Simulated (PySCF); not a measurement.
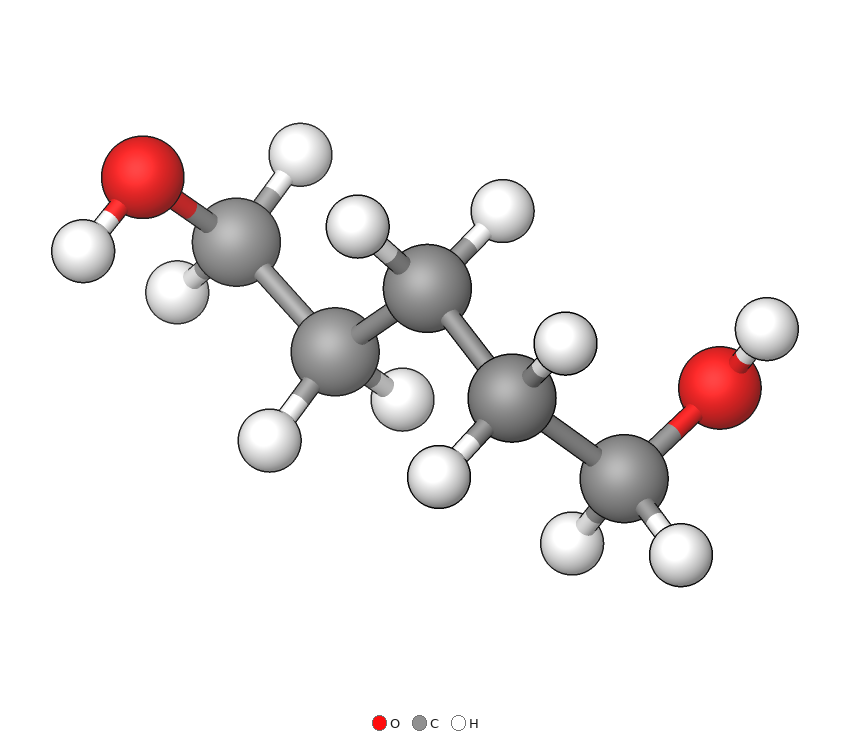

Computed geometry: PBE0-D3(BJ)/def2-SVP optimisation. No frequency run is at hand to confirm it as a minimum.

Give the structural formula.

SMILES: OCCCCCO

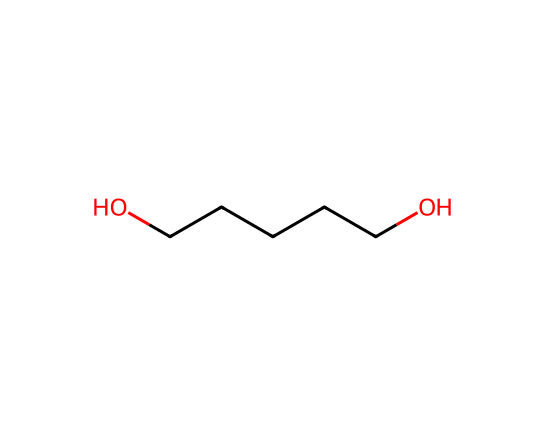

Timing: the PBE0-D3(BJ)/def2-SVP geometry optimisation behind this (19 atoms in its input) took 44 s of wall time on one thread (processor not recorded).
